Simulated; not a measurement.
# Tunnelling decay and corrugation (ordered overlayer): W(100)-(3x1)-I, hollow site; Cu(111)-(2x1)-S, hcp site; and others

A simple barrier model says that the current falls as exp(−2κz) with κ = 0.512 √φ (Å⁻¹, φ in eV). How well does that hold over real surfaces, and how fast does atomic contrast fade as the tip draws back?

**Method.** Plane waves with PAW datasets (the program's set soft_2), functional as listed; relaxed slabs, Tersoff-Hamann images of the filled states within the window listed under the Fermi level. κ is fitted to the planar mean between 3 and 5 Å over the top atom; the model's barrier is the work function plus half the window. A setpoint is the mean density at the height named.

Results:

| surface | functional | work function (eV) | window (eV) | κ, model (Å⁻¹) | κ, fitted (Å⁻¹) | near setpoint (Å): corrugation (Å) | far setpoint (Å): corrugation (Å) |
| --- | --- | --- | --- | --- | --- | --- | --- |
| W(100)-(3x1)-I, hollow site | PBE-D3(BJ) | 3.74 | 0.20 | 1.00 | 1.14 | 2.5: 1.022 | 4: 0.808 |
| W(100)-(2x1)-Cl, hollow site | r2SCAN | 4.35 | 0.20 | 1.08 | 1.26 | 3: 0.167 | 5: 0.205 |
| Ta(100)-c(2x2)-In, hollow site | PBE | 4.35 | 0.20 | 1.08 | 1.21 | 3: 0.883 | 4.5: 0.494 |
| Cu(100)-p(2x2)-Au, bridge site | PBE | 4.63 | 0.40 | 1.13 | 1.21 | 3: 1.665 | 4.5: 0.970 |
| W(100)-c(2x2)-Au, hollow site | PBE | 4.68 | 0.40 | 1.13 | 1.22 | 3: 0.480 | 4.5: 0.194 |
| Co(0001)-(2x2)-H, hcp site | PBE | 4.91 | 0.50 | 1.16 | 1.21 | 2.5: 0.071 | 4: 0.041 |
| Au(110)-(1x3)-C, hollow site | PBE-D3(BJ) | 5.17 | 0.20 | 1.18 | 1.25 | 2.5: 0.997 | 4: 0.839 |
| Cr(110)-(rectangular two-atom cell)-As, hollow site | PBE | 5.18 | 0.50 | 1.19 | 1.32 | 2.5: 0.986 | 4: 0.402 |
| Nb(100)-p(2x2)-C, top site | LDA | 5.19 | 0.30 | 1.18 | 1.34 | 2.5: 1.169 | 4: 1.010 |
| Cu(111)-(2x1)-S, hcp site | r2SCAN | 5.54 | 0.30 | 1.22 | 1.40 | 2.5: 1.149 | 4: 0.460 |

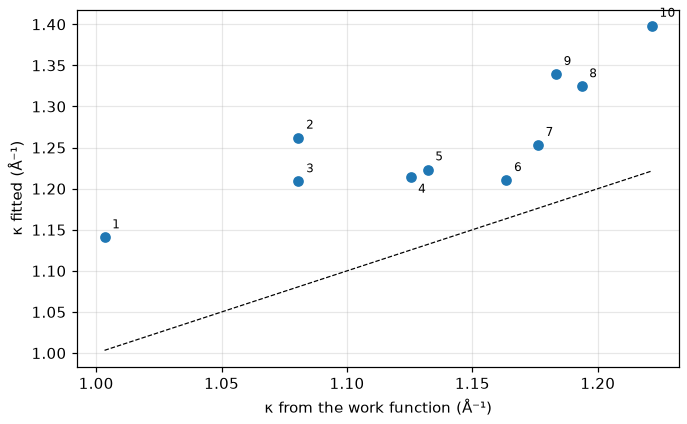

Fitted against model decay constants; points are numbered as the table's rows, and the dashed line marks equality.

What this shows: The fitted κ is 1.04 to 1.17 times the model's, and larger in 10 of 10. Momentum along the surface adds to κ² and raises it, while a barrier that has not reached its full height this near the surface lowers it. Worked for W(100)-(3x1)-I, hollow site: 0.512 × √(3.74 + 0.10) = 1.00 Å⁻¹; with the fitted 1.14 Å⁻¹ the current falls by exp(2 × 1.14) = 9.8 per Å.

**Limits.** The model has an s-wave tip and no forces between tip and sample. Semilocal potentials reach the vacuum level too fast, without an image tail. The surfaces are built from prototypes and need not be the stable ones; functionals, windows and heights differ between rows (the narrowest window from 0.2 eV on is taken, and runs with charge in the vacuum are left out), and rows with Cr, Mn, Fe, Co, Ni or Gd rest on one magnetic start or none. The table is a selection: not every member that was run is listed.

Wall times in the study that this comes from, which may hold more runs than are used here, on shared hosts:

| run | level | formula | atoms | k-mesh | cutoff | hardware | runs | wall time |
| --- | --- | --- | --- | --- | --- | --- | --- | --- |
| relaxation of atoms | PBE-D3(BJ) | W15I | 16 | 3×9×1 | 420 eV | 4 threads of Intel Xeon Platinum 8259CL at 2.50GHz (Skylake/Cascade Lake) | 1 | 2.6 min |
| SCF and DOS | PBE-D3(BJ) | W15I | 16 | 8×20×1 | 420 eV | 4 threads of Intel Xeon Platinum 8259CL at 2.50GHz (Skylake/Cascade Lake) | 1 | 5.3 min |
| SCF | LDA | W15I | 16 | 8×20×1 | 420 eV | 4 threads of Intel Xeon Platinum 8259CL at 2.50GHz (Skylake/Cascade Lake) | 1 | 3.7 min |
| SCF | r2SCAN | W15I | 16 | 8×20×1 | 500 eV | 4 threads of Intel Xeon Platinum 8259CL at 2.50GHz (Skylake/Cascade Lake) | 1 | 6.8 min |
| relaxation of atoms | r2SCAN | W10Cl | 11 | 5×9×1 | 500 eV | 4 threads of Arm Neoverse V1 | 1 | 5.5 min |
| SCF and DOS | r2SCAN | W10Cl | 11 | 10×20×1 | 500 eV | 4 threads of Arm Neoverse V1 | 1 | 5.1 min |
| SCF | RPBE | W10Cl | 11 | 10×20×1 | 420 eV | 4 threads of Arm Neoverse V1 | 1 | 2.6 min |
| SCF | PBE | W10Cl | 11 | 10×20×1 | 420 eV | 4 threads of Arm Neoverse V1 | 1 | 2.7 min |
| relaxation of atoms | PBE | Ta10In | 11 | 6×6×1 | 420 eV | 4 threads of Arm Neoverse N1 | 1 | 1.9 min |
| SCF and DOS | PBE | Ta10In | 11 | 14×14×1 | 420 eV | 4 threads of Arm Neoverse N1 | 1 | 2.6 min |
| SCF | r2SCAN | Ta10In | 11 | 14×14×1 | 500 eV | 4 threads of Arm Neoverse N1 | 1 | 5.1 min |
| SCF | RPBE | Ta10In | 11 | 14×14×1 | 420 eV | 4 threads of Arm Neoverse N1 | 1 | 2.5 min |
| relaxation of atoms | PBE | Cu16Au; W10Au | 11 to 17 | 6×6×1 | 420 eV | 4 threads of Intel Xeon Platinum 8488C (Sapphire Rapids) | 2 | 42 s to 4 min each |
| SCF and DOS | PBE | Cu16Au; W10Au | 11 to 17 | 12×12×1 to 14×14×1 | 420 eV | 4 threads of Intel Xeon Platinum 8488C (Sapphire Rapids) | 2 | 61 s to 3.6 min each |
| SCF | RPBE | Cu16Au | 17 | 12×12×1 | 420 eV | 4 threads of Intel Xeon Platinum 8488C (Sapphire Rapids) | 1 | 3.5 min |
| SCF | LDA | Cu16Au | 17 | 12×12×1 | 420 eV | 4 threads of Intel Xeon Platinum 8488C (Sapphire Rapids) | 1 | 3.4 min |
| relaxation of atoms | PBE, spin-polarised | Co16H | 17 | 7×7×1 | 420 eV | 4 threads of Arm Neoverse V1 | 1 | 5.7 min |
| SCF and DOS | PBE, spin-polarised | Co16H | 17 | 18×18×1 | 600 eV | 4 threads of Arm Neoverse V1 | 1 | 27 min |
| relaxation of atoms | PBE-D3(BJ) | Au15C | 16 | 3×10×1 | 420 eV | 4 threads of Arm Neoverse V2 | 1 | 8.1 min |
| SCF and DOS | PBE-D3(BJ) | Au15C | 16 | 6×20×1 | 420 eV | 4 threads of Arm Neoverse V2 | 1 | 5.4 min |
| SCF | r2SCAN | Au15C | 16 | 6×20×1 | 500 eV | 4 threads of Arm Neoverse V2 | 1 | 12 min |
| SCF | RPBE | Au15C | 16 | 6×20×1 | 420 eV | 4 threads of Arm Neoverse V2 | 1 | 4.5 min |
| relaxation of atoms | PBE | Cr8As | 9 | 7×10×1 | 420 eV | 4 threads of Arm Neoverse V2 | 1 | 94 s |
| SCF and DOS | PBE | Cr8As | 9 | 16×20×1 | 420 eV | 4 threads of Arm Neoverse V2 | 1 | 2.9 min |
| relaxation of atoms | LDA | Nb20C | 21 | 4×4×1 | 420 eV | 4 threads of Arm Neoverse V2 | 1 | 3.1 min |
| SCF and DOS | LDA | Nb20C | 21 | 10×10×1 | 420 eV | 4 threads of Arm Neoverse V2 | 1 | 5.7 min |
| relaxation of atoms | r2SCAN | Cu8S | 9 | 6×12×1 | 500 eV | 4 threads of Arm Neoverse V2 | 1 | 4.1 min |
| SCF and DOS | r2SCAN | Cu8S | 9 | 12×30×1 | 500 eV | 4 threads of Arm Neoverse V2 | 1 | 9.2 min |
